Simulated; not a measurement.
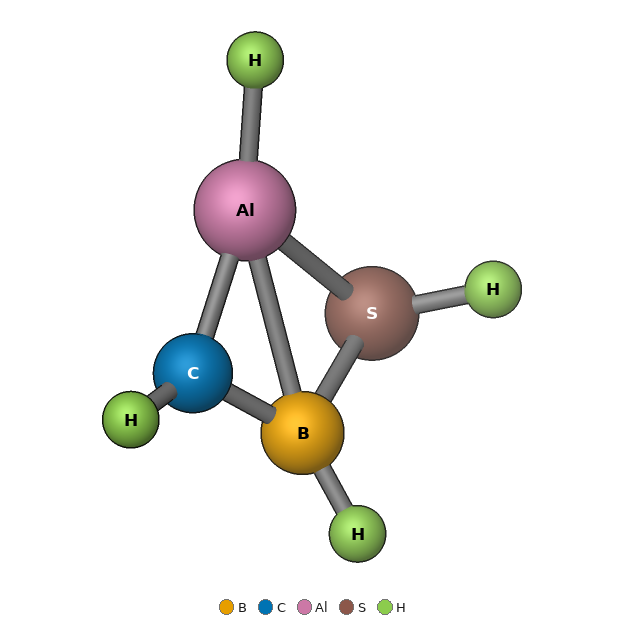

Computed geometry: PBE0-D4/def2-TZVP optimisation. No frequency run is at hand to confirm it as a minimum. Method: RHF-CCSD(T), frozen core/def2-TZVPP.

Predict the main results.

The species is CH4AlBS.
- T1 diagnostic: 0.013

The CCSD(T)/def2-TZVPP run behind this (8 atoms in its input) took 56 s (wall time) on 2 threads of Arm Neoverse V1. The host was shared, and the program was a development build.
